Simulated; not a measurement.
## The perfect armchair graphene nanoribbon (N = 16, H edges)

Wanted: the relaxed geometry and the bands of the armchair graphene nanoribbon (N = 16, H edges).

Method: DFT PBE, plane waves, PAW; relaxation of a wire's period, in the first sound run; inputs show where later runs differ.

## (1) The structure

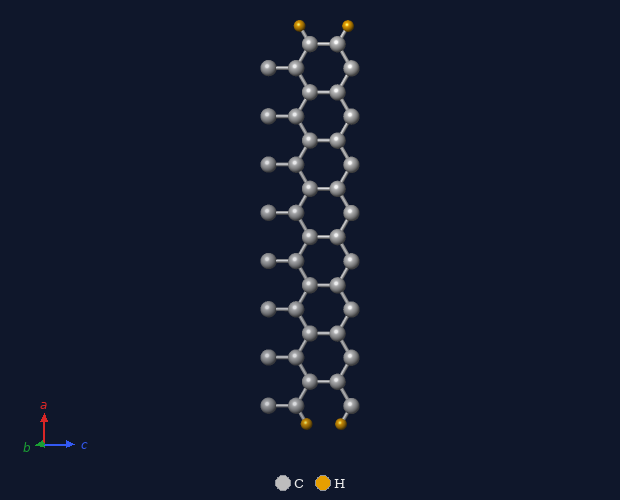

The cell as given, from the side, with the c axis across the page (carbon light grey, hydrogen orange). Some periodic images of atoms are drawn too.

The cell holds 36 atoms: 32 C and 4 H. Cell: a = 27.300 Å, b = 7.000 Å, c = 4.260 Å, α = 90.0°, β = 90.0°, γ = 90.0°. Vacuum lies along a and b. The structure's axis is c.

## (2) Relaxing the period

Band widths follow the bond lengths, so the wire is relaxed first. The atoms and the third cell vector are free; the box across stays fixed as vacuum. A Fermi-Dirac smearing is set since the result may be a metal. The pressure printed is a third of the stress's trace over the whole box, vacuum included; only the stress along the axis is relaxed.

input.yaml

```yaml
crystal:
  lattice:
    - [27.3, 0.0, 0.0]
    - [0.0, 7.0, 0.0]
    - [0.0, 0.0, 4.26]
  atoms:
    - { symbol: C, position: [0.162148248, 0.5, 0.0] }
    - { symbol: C, position: [0.252240268, 0.5, 0.0] }
    - { symbol: C, position: [0.342332288, 0.5, 0.0] }
    - { symbol: C, position: [0.432424309, 0.5, 0.0] }
    - { symbol: C, position: [0.522516329, 0.5, 0.0] }
    - { symbol: C, position: [0.612608349, 0.5, 0.0] }
    - { symbol: C, position: [0.702700369, 0.5, 0.0] }
    - { symbol: C, position: [0.792792389, 0.5, 0.0] }
    - { symbol: C, position: [0.162148248, 0.5, 0.333333333] }
    - { symbol: C, position: [0.252240268, 0.5, 0.333333333] }
    - { symbol: C, position: [0.342332288, 0.5, 0.333333333] }
    - { symbol: C, position: [0.432424309, 0.5, 0.333333333] }
    - { symbol: C, position: [0.522516329, 0.5, 0.333333333] }
    - { symbol: C, position: [0.612608349, 0.5, 0.333333333] }
    - { symbol: C, position: [0.702700369, 0.5, 0.333333333] }
    - { symbol: C, position: [0.792792389, 0.5, 0.333333333] }
    - { symbol: H, position: [0.871781519, 0.5, 0.374413146] }
    - { symbol: H, position: [0.128205128, 0.5, 0.458920188] }
    - { symbol: C, position: [0.207194258, 0.5, 0.5] }
    - { symbol: C, position: [0.297286278, 0.5, 0.5] }
    - { symbol: C, position: [0.387378298, 0.5, 0.5] }
    - { symbol: C, position: [0.477470319, 0.5, 0.5] }
    - { symbol: C, position: [0.567562339, 0.5, 0.5] }
    - { symbol: C, position: [0.657654359, 0.5, 0.5] }
    - { symbol: C, position: [0.747746379, 0.5, 0.5] }
    - { symbol: C, position: [0.837838399, 0.5, 0.5] }
    - { symbol: C, position: [0.207194258, 0.5, 0.833333333] }
    - { symbol: C, position: [0.297286278, 0.5, 0.833333333] }
    - { symbol: C, position: [0.387378298, 0.5, 0.833333333] }
    - { symbol: C, position: [0.477470319, 0.5, 0.833333333] }
    - { symbol: C, position: [0.567562339, 0.5, 0.833333333] }
    - { symbol: C, position: [0.657654359, 0.5, 0.833333333] }
    - { symbol: C, position: [0.747746379, 0.5, 0.833333333] }
    - { symbol: C, position: [0.837838399, 0.5, 0.833333333] }
    - { symbol: H, position: [0.128205128, 0.5, 0.874413146] }
    - { symbol: H, position: [0.871781519, 0.5, 0.958920188] }
kpoints:
  mp_grid: { grid: [1, 1, 19] }
scf:
  occupations: { method: fermi_dirac, width: 0.05 }
hamiltonian:
  xc: pbe
relax:
  cell: { fix: [a, b, alpha, beta, gamma] }
  max_steps: 60
```

Started as:

```
dft run input.yaml --threads 4 --pin off --max-ram 16384MiB --backend cpu --events-out ev --progress --plain --runs-dir out
```

Numbers of over 12 decimals in the logs are rounded to 6 here.

What it wrote:

```text
Engine: dft, x86_64-unknown-linux-gnu
Pseudopotentials: kind: paw
Pseudopotential: C, paw, valence charge 4, recommended cutoff 420 eV (normal), C.paw
Pseudopotential: H, paw, valence charge 1, recommended cutoff 420 eV (normal), H.paw
Functional definition: PBE
  parameter kappa = 0.804
  parameter beta = 0.066725
  exchange = pbe_x(kappa = kappa, mu = beta*pi^2/3)
  correlation = pbe_c(beta = beta)
Crystal: 36 atoms, lattice volume = 814.086 Å³
Basis set: ecut = 420 eV, 15919 PW (Γ), exchange–correlation on 384×96×60 points (8 copies of the dense FFT grid, shifted against one another)
Bands: 102, of which v1, the nominal top of the filled ones, is band 66 counted from 1 (65 counted from 0)
Symmetry: 8 space group operations
Space group: Pmma (ITA 51), of the structure as read, at distance tolerance 9.3e-5 Å
k-points: 10 of 19
Non-local potential: C, projectors of the file, l = 0: 2, l = 1: 2, l = 2: 1
Non-local potential: H, projectors of the file, l = 0: 2, l = 1: 1
PAW form: soft (Blöchl's): semilocal exchange-correlation on the pseudo side does not see the compensation charge
PAW one-centre angular grid: C, 110 points (default); XC on 64 Gauss nodes
PAW one-centre angular grid: H, 110 points (default); XC on 64 Gauss nodes
Initial density: superposition of atomic densities (neutral atoms: chi_scale 0, normalization atom), corrected by the library's trained network
Initial wavefunctions: pseudopotential atomic-orbital guess
Functional: x = pbe(κ = 0.804, μ = 0.219515), c = pbe(β = 0.066725)
SCF iter   1: F=—  HF=-8093.146100 eV  |F-HF|=—  |Δ(HF+E_count)|=         —  Δρ=2.59e-3  dr2=1.57e-1  ethr=1.77e-3  ⟨swp⟩=10.0  Hψ=5986  notcnv=0  defer=195
preconditioner: auto → Resta (q_TF=auto, 2.015 Å⁻¹)  ε∞=2.1  [insulator: Δε(μ)=0.686 eV  Ē_g=14.520 eV  σ=0.050 eV  W_gap=1.00  n_scr=118 (ndim 8)  ℏωp=15.0 eV  f_vac=0.577  D(μ)=0.01/eV (n_scr^D=0)  ε∞_Penn≈2.1  vacuum switching on, ρ_ref=1.5e-2 e/Å³]
SCF iter   2: F=—  HF=-8093.131585 eV  |F-HF|=—  |Δ(HF+E_count)|=   1.45e-2  Δρ=2.01e-3  dr2=1.14e-1  ethr=1.19e-4  ⟨swp⟩=2.0  Hψ=1596  notcnv=0  defer=283
SCF iter   3: F=—  HF=-8093.118618 eV  |F-HF|=—  |Δ(HF+E_count)|=   1.30e-2  Δρ=1.09e-3  dr2=2.83e-2  ethr=8.60e-5  ⟨swp⟩=2.0  Hψ=1108  notcnv=0  defer=283
SCF iter   4: F=—  HF=-8093.115337 eV  |F-HF|=—  |Δ(HF+E_count)|=   3.28e-3  Δρ=5.47e-4  dr2=4.47e-3  ethr=2.14e-5  ⟨swp⟩=1.6  Hψ=1146  notcnv=0  defer=285
SCF iter   5: F=—  HF=-8093.115994 eV  |F-HF|=—  |Δ(HF+E_count)|=   6.57e-4  Δρ=1.92e-4  dr2=2.33e-4  ethr=3.39e-6  ⟨swp⟩=2.4  Hψ=1517  notcnv=0  defer=290
SCF iter   6: F=—  HF=-8093.116455 eV  |F-HF|=—  |Δ(HF+E_count)|=   4.61e-4  Δρ=7.63e-5  dr2=4.13e-5  ethr=1.77e-7  ⟨swp⟩=2.0  Hψ=1226  notcnv=0  defer=290
SCF iter   7: F=—  HF=-8093.117028 eV  |F-HF|=—  |Δ(HF+E_count)|=   5.73e-4  Δρ=1.92e-5  dr2=3.82e-6  ethr=3.13e-8  ⟨swp⟩=2.3  Hψ=1302  notcnv=0  defer=290
SCF iter   8: F=—  HF=-8093.117028 eV  |F-HF|=—  |Δ(HF+E_count)|=   9.49e-8  Δρ=6.12e-6  dr2=2.19e-7  ethr=2.90e-9  ⟨swp⟩=2.0  Hψ=1201  notcnv=0  defer=290
SCF iter   9: F=-8093.117029 eV  HF=-8093.117029 eV  |F-HF|=1.62e-7  |Δ(HF+E_count)|=   9.87e-7  Δρ=2.32e-6  dr2=3.80e-8  ethr=7.58e-11  ⟨swp⟩=4.1  Hψ=3040  notcnv=0
SCF 1 converged in 9 iterations: F = -8093.117029 eV  dr2 = 3.80e-8
  greatest PAW one-centre occupation: 0.674 electrons in one spin orbital (limit 2), on the C atom at site 32 (counted from 0), in its partial waves of l = 0
relax step   1: F+E_penalty+E_count = -8093.11702920 eV  Δ(F+E_penalty+E_count) = +0.000e0 eV  max|allowed force component| = 2.389e0 eV/Å  Δτ_max = 0.0000 Å  P = +0.752 GPa  Ω = 814.086 Å³  fix = [a, b, alpha, beta, gamma]  reactions: a +0.922, b +0.118 GPa  (9 SCF iters, dr2 threshold 1.00e-7 eV, accepted)
Crystal: 36 atoms, lattice volume = 817.779 Å³
Basis set: ecut = 420 eV, 16019 PW (Γ), exchange–correlation on 384×96×60 points (8 copies of the dense FFT grid, shifted against one another)
Initial density: handed on by an earlier stage of this run
Initial wavefunctions: those handed on with the density
iter 1 solved again at ethr=6.32e-5 eV; its pass at ethr=3.10e-3 eV (dr2=8.34e-2 eV) is discarded
SCF iter   1: F=—  HF=-8093.336843 eV  |F-HF|=—  |Δ(HF+E_count)|=         —  Δρ=3.62e-3  dr2=8.35e-2  ethr=6.32e-5  ⟨swp⟩=6.4  Hψ=4382  notcnv=0  defer=3
preconditioner: auto → Resta (q_TF=auto, 2.013 Å⁻¹)  ε∞=2.1  [insulator: Δε(μ)=0.694 eV  Ē_g=14.181 eV  σ=0.050 eV  W_gap=1.00  n_scr=118 (ndim 8)  ℏωp=14.9 eV  f_vac=0.582  D(μ)=0.00/eV (n_scr^D=0)  ε∞_Penn≈2.1  vacuum switching on, ρ_ref=1.5e-2 e/Å³]
SCF iter   2: F=—  HF=-8093.319201 eV  |F-HF|=—  |Δ(HF+E_count)|=   1.76e-2  Δρ=1.55e-3  dr2=2.39e-2  ethr=6.32e-5  ⟨swp⟩=3.9  Hψ=2018  notcnv=0  defer=1
SCF iter   3: F=—  HF=-8093.319388 eV  |F-HF|=—  |Δ(HF+E_count)|=   1.86e-4  Δρ=9.11e-4  dr2=2.75e-2  ethr=1.81e-5  ⟨swp⟩=3.2  Hψ=1840  notcnv=0  defer=21
SCF iter   4: F=—  HF=-8093.315791 eV  |F-HF|=—  |Δ(HF+E_count)|=   3.60e-3  Δρ=3.53e-4  dr2=1.37e-3  ethr=1.81e-5  ⟨swp⟩=2.1  Hψ=1198  notcnv=0  defer=30
SCF iter   5: F=—  HF=-8093.316215 eV  |F-HF|=—  |Δ(HF+E_count)|=   4.24e-4  Δρ=1.34e-4  dr2=9.98e-5  ethr=1.03e-6  ⟨swp⟩=2.0  Hψ=1297  notcnv=0  defer=28
SCF iter   6: F=—  HF=-8093.316226 eV  |F-HF|=—  |Δ(HF+E_count)|=   1.17e-5  Δρ=4.63e-5  dr2=1.43e-5  ethr=7.56e-8  ⟨swp⟩=2.0  Hψ=1161  notcnv=0  defer=29
SCF iter   7: F=-8093.316229 eV  HF=-8093.316229 eV  |F-HF|=1.99e-7  |Δ(HF+E_count)|=   2.74e-6  Δρ=1.25e-5  dr2=1.04e-6  ethr=2.73e-9  ⟨swp⟩=4.7  Hψ=3153  notcnv=0
SCF 2 converged in 7 iterations: F = -8093.316229 eV  dr2 = 1.04e-6
  greatest PAW one-centre occupation: 0.676 electrons in one spin orbital (limit 2), on the C atom at site 33 (counted from 0), in its partial waves of l = 0
relax step   2: F+E_penalty+E_count = -8093.31622918 eV  Δ(F+E_penalty+E_count) = -1.992e-1 eV  max|allowed force component| = 7.359e-1 eV/Å  Δτ_max = 0.0443 Å  P = +0.243 GPa  Ω = 817.779 Å³  energy of the carried Pulay correction = -4.572e-3 eV  fix = [a, b, alpha, beta, gamma]  reactions: a +0.426, b +0.112 GPa  (7 SCF iters, dr2 threshold 3.60e-6 eV, accepted)
Crystal: 36 atoms, lattice volume = 818.556 Å³
iter 1 solved again at ethr=1.25e-5 eV; its pass at ethr=3.10e-3 eV (dr2=1.64e-2 eV) is discarded
SCF iter   1: F=—  HF=-8093.337406 eV  |F-HF|=—  |Δ(HF+E_count)|=         —  Δρ=1.79e-3  dr2=1.64e-2  ethr=1.25e-5  ⟨swp⟩=4.1  Hψ=3993  notcnv=0  defer=1
[...]
preconditioner: auto → Resta (q_TF=auto, 2.013 Å⁻¹)  ε∞=2.1  [insulator: Δε(μ)=0.708 eV  Ē_g=14.194 eV  σ=0.050 eV  W_gap=1.00  n_scr=118 (ndim 8)  ℏωp=14.9 eV  f_vac=0.581  D(μ)=0.00/eV (n_scr^D=0)  ε∞_Penn≈2.1  vacuum switching on, ρ_ref=1.5e-2 e/Å³]
SCF iter   2: F=—  HF=-8093.339226 eV  |F-HF|=—  |Δ(HF+E_count)|=   9.77e-4  Δρ=1.75e-5  dr2=1.80e-7  ethr=5.50e-10  ⟨swp⟩=3.1  Hψ=2166  notcnv=0  defer=17
SCF iter   3: F=—  HF=-8093.339464 eV  |F-HF|=—  |Δ(HF+E_count)|=   2.38e-4  Δρ=1.59e-6  dr2=1.22e-8  ethr=1.36e-10  ⟨swp⟩=2.4  Hψ=1536  notcnv=0  defer=18
SCF iter   4: F=—  HF=-8093.339465 eV  |F-HF|=—  |Δ(HF+E_count)|=   1.86e-6  Δρ=4.91e-7  dr2=3.38e-9  ethr=9.27e-12  ⟨swp⟩=2.0  Hψ=1206  notcnv=0  defer=18
SCF iter   5: F=—  HF=-8093.339465 eV  |F-HF|=—  |Δ(HF+E_count)|=   3.03e-9  Δρ=2.68e-7  dr2=2.48e-9  ethr=2.56e-12  ⟨swp⟩=2.5  Hψ=1407  notcnv=0  defer=18
SCF iter   6: F=-8093.339465 eV  HF=-8093.339465 eV  |F-HF|=2.53e-10  |Δ(HF+E_count)|=  5.82e-11  Δρ=1.25e-7  dr2=3.34e-10  ethr=1.00e-12  ⟨swp⟩=3.0  Hψ=3194  notcnv=0
SCF 6 converged in 6 iterations: F = -8093.339465 eV  dr2 = 3.34e-10
relax step   6: F+E_penalty+E_count = -8093.33946550 eV  Δ(F+E_penalty+E_count) = -5.554e-3 eV  max|allowed force component| = 5.476e-3 eV/Å  Δτ_max = 0.0000 Å  P = +0.047 GPa  Ω = 818.654 Å³  fix = [a, b, alpha, beta, gamma]  reactions: a +0.001, b +0.134 GPa  stress off target by 5.24e-3 GPa on what of the cell is left free  SCF on the basis re-selected at this cell (its energy is not comparable with the rows above)  (6 SCF iters)
basis re-selected at this cell: Δ(F+E_penalty+E_count) = -5.554e-3 eV, ΔP = +0.009 GPa vs the last step (what re-selecting the basis moved, of the pressure what is left beyond the Pulay correction that the steps carried, after the strain that the cell walked since its last selection, with what the two solves' SCF thresholds leave and, on support functions, any second-order correction that the steps lacked; it is no m [...]
SCF converged after 6 iterations
Free energy (F): -8093.339465 eV
Harris-Foulkes:  -8093.339465 eV  (|F-HF|=2.53e-10)
Internal energy: -8093.339377 eV  (E = F + TS)
E sigma→0 (E₀):  -8093.339421 eV
Entropy (-TS):   -0.000088 eV (-0.002 meV/atom)
Fermi energy:    -0.084531 eV
--- Per-component energies (eV) ---
  E_band       = -1201.132984
  E_kinetic    = 2958.494977
  E_local      = -30082.917484  (includes V_loc(G=0)·N_el)
  E_nonlocal   = 880.387273
  E_hartree    = 13603.890445
  E_xc         = -1569.639846
  E_vxc        = -1944.617458  (∫ρ·V_xc dr)
  E_paw        = -3181.070730  (= ΣΔE_a)
  E_vpaw       = -220.255085  (= ΣTr[D̂ρ^β])
  E_aug_tail   = -0.005313  (compensation charges beyond the density's cutoff)
  E_ewald      = 9297.521301
  E_smearing   = -0.000088  (= −TS)
  E_closure    = -0.000000  (closes the sum)
  Σ components = -8093.339465   (vs F -8093.339465, Δ=0.00e0)
--- Forces (eV/Å), atoms counted from 1 ---
  atom   1  C     -0.00123765     0.00000000     0.00547572
  atom   2  C     -0.00056704     0.00000000    -0.00110215
  atom   3  C      0.00041209     0.00000000    -0.00193364
  atom   4  C      0.00016893    -0.00000000     0.00012395
  atom   5  C     -0.00064195     0.00000000    -0.00143613
  atom   6  C      0.00071350     0.00000000    -0.00111529
  atom   7  C     -0.00029128     0.00000000     0.00025168
  atom   8  C     -0.00070387    -0.00000000    -0.00276918
  atom   9  C     -0.00123765     0.00000000    -0.00547572
  atom  10  C     -0.00056704     0.00000000     0.00110215
  atom  11  C      0.00041209     0.00000000     0.00193364
  atom  12  C      0.00016893     0.00000000    -0.00012395
  atom  13  C     -0.00064195     0.00000000     0.00143613
  atom  14  C      0.00071350     0.00000000     0.00111529
  atom  15  C     -0.00029128     0.00000000    -0.00025168
  atom  16  C     -0.00070387    -0.00000000     0.00276918
  atom  17  H     -0.00080225     0.00000000    -0.00131319
  atom  18  H      0.00080225     0.00000000     0.00131319
  atom  19  C      0.00070387    -0.00000000    -0.00276918
  atom  20  C      0.00029128     0.00000000     0.00025168
  atom  21  C     -0.00071350     0.00000000    -0.00111529
  atom  22  C      0.00064195     0.00000000    -0.00143613
  atom  23  C     -0.00016893    -0.00000000     0.00012395
  atom  24  C     -0.00041209     0.00000000    -0.00193364
  atom  25  C      0.00056704     0.00000000    -0.00110215
  atom  26  C      0.00123765     0.00000000     0.00547572
  atom  27  C      0.00070387    -0.00000000     0.00276918
  atom  28  C      0.00029128     0.00000000    -0.00025168
  atom  29  C     -0.00071350     0.00000000     0.00111529
  atom  30  C      0.00064195     0.00000000     0.00143613
  atom  31  C     -0.00016893    -0.00000000    -0.00012395
  atom  32  C     -0.00041209     0.00000000     0.00193364
  atom  33  C      0.00056704     0.00000000     0.00110215
  atom  34  C      0.00123765     0.00000000    -0.00547572
  atom  35  H      0.00080225     0.00000000    -0.00131319
  atom  36  H     -0.00080225     0.00000000     0.00131319
  max |Σ_I F_I| component: 6.51e-19 eV/Å
--- Stress (GPa, compression-positive) ---
        0.001222       0.000000       0.000000
        0.000000       0.134124       0.000000
        0.000000       0.000000       0.005242
  P = ⅓ Tr σ = 0.0469 GPa (0.469 kbar)
--- Relaxed structure (5 steps of the walk, 5 accepted, 1 SCFs on fresh bases) ---
  F+E_penalty+E_count = -8093.33946550 eV   max|allowed force component| = 5.476e-3 eV/Å   (the final SCF, on the basis selected at the relaxed cell)
  cell:  # Å, volume = 818.6541 Å³
    - [27.3, 0.0, 0.0]
    - [0.0, 7.0, 0.0]
    - [0.0, 0.0, 4.283904]
  atoms:
    - { symbol: C, position: [0.162290, 0.5, 0.00682299] }
    - { symbol: C, position: [0.251519, 0.5, -0.000166383] }
    - { symbol: C, position: [0.341995, 0.5, -0.000230678] }
    - { symbol: C, position: [0.432283, 0.5, 0.000412201] }
    - { symbol: C, position: [0.522546, 0.5, -4.58824721569805e-5] }
    - { symbol: C, position: [0.612928, 0.5, 1.3527255000054921e-6] }
    - { symbol: C, position: [0.703129, 0.5, 0.000720407] }
    - { symbol: C, position: [0.793550, 0.5, -0.00108446] }
    - { symbol: C, position: [0.162290, 0.5, 0.326510] }
    - { symbol: C, position: [0.251519, 0.5, 0.333500] }
    - { symbol: C, position: [0.341995, 0.5, 0.333564] }
    - { symbol: C, position: [0.432283, 0.5, 0.332921] }
    - { symbol: C, position: [0.522546, 0.5, 0.333379] }
    - { symbol: C, position: [0.612928, 0.5, 0.333332] }
    - { symbol: C, position: [0.703129, 0.5, 0.332613] }
    - { symbol: C, position: [0.793550, 0.5, 0.334418] }
    - { symbol: H, position: [0.872779, 0.5, 0.386529] }
    - { symbol: H, position: [0.127221, 0.5, 0.446804] }
    - { symbol: C, position: [0.206450, 0.5, 0.498916] }
    - { symbol: C, position: [0.296871, 0.5, 0.500720] }
    - { symbol: C, position: [0.387072, 0.5, 0.500001] }
    - { symbol: C, position: [0.477454, 0.5, 0.499954] }
    - { symbol: C, position: [0.567717, 0.5, 0.500412] }
    - { symbol: C, position: [0.658005, 0.5, 0.499769] }
    - { symbol: C, position: [0.748481, 0.5, 0.499834] }
    - { symbol: C, position: [0.837710, 0.5, 0.506823] }
    - { symbol: C, position: [0.206450, 0.5, 0.834418] }
    - { symbol: C, position: [0.296871, 0.5, 0.832613] }
    - { symbol: C, position: [0.387072, 0.5, 0.833332] }
    - { symbol: C, position: [0.477454, 0.5, 0.833379] }
    - { symbol: C, position: [0.567717, 0.5, 0.832921] }
    - { symbol: C, position: [0.658005, 0.5, 0.833564] }
    - { symbol: C, position: [0.748481, 0.5, 0.833500] }
    - { symbol: C, position: [0.837710, 0.5, 0.826510] }
    - { symbol: H, position: [0.127221, 0.5, 0.886529] }
    - { symbol: H, position: [0.872779, 0.5, 0.946804] }
```

It took 1.9 min on 4 threads of Intel Xeon Platinum 8259CL at 2.50GHz (Skylake/Cascade Lake), shared host; peak memory 2.5 GiB.

The steps of the relaxation:

```tsv
step	energy less that of the first step (eV)	largest force component (eV/Å)	pressure (GPa)	volume (Å³)
1	0.0000	2.3889	0.75	814.09
2	-0.1992	0.7359	0.24	817.78
3	-0.2167	0.0604	0.07	818.56
4	-0.2168	0.0103	0.03	818.67
5	-0.2169	0.0057	0.04	818.65
6*	-0.2224	0.0055	0.05	818.65
```

Relaxation steps marked * repeat the geometry before them on a plane-wave basis chosen anew for their cell, so energy and pressure can jump there.

Forces are held to the 8 operations that the run works with; a distortion that breaks them can't arise in this run.

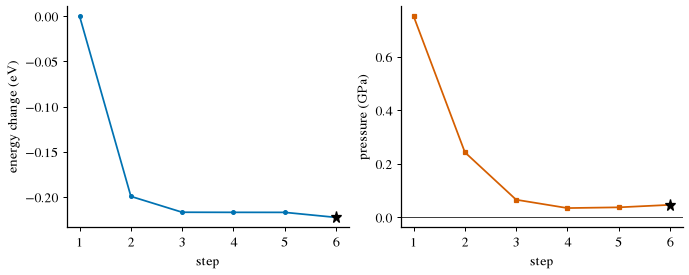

Energy and pressure along the relaxation. Stars mark steps on a basis chosen anew.

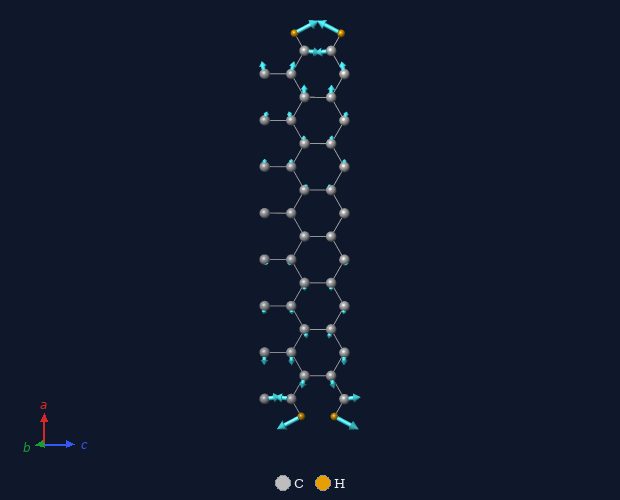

Displacements in the relaxation, exaggerated, measured against the changing cell; the longest in the cell stands for 0.06 Å. Some periodic images of atoms are drawn too.

```tsv
cell as run	before	after	change
c (Å)	4.260	4.284	+0.6 %
```

The atoms that moved most (Å, along periodic axes as changes of fractional coordinates times the final cell, across vacuum about the mean position):

```tsv
atom	dx	dy	dz	length
H36	0.027	0.000	-0.052	0.059
H18	-0.027	0.000	-0.052	0.059
H17	0.027	0.000	0.052	0.059
H35	-0.027	0.000	0.052	0.059
C1	0.004	0.000	0.029	0.029
C9	0.004	0.000	-0.029	0.029
C26	-0.004	0.000	0.029	0.029
C34	-0.004	0.000	-0.029	0.029
```

Numbers from this step:

* cell length along the wire: 4.284 Å

The cell's length comes to 4.284 Å with spin left out.

[end of part 1 of 4]

[Logs are printed without paths, hosts, clocks, repeated set-up lines and the standing remarks that a program may print on its own settings, such as how far it seeks lower states.]

[Hosts, paths, dates, database ids (printed as entryN), source tags and the programs' standing remarks are cut or masked in the printed files.]
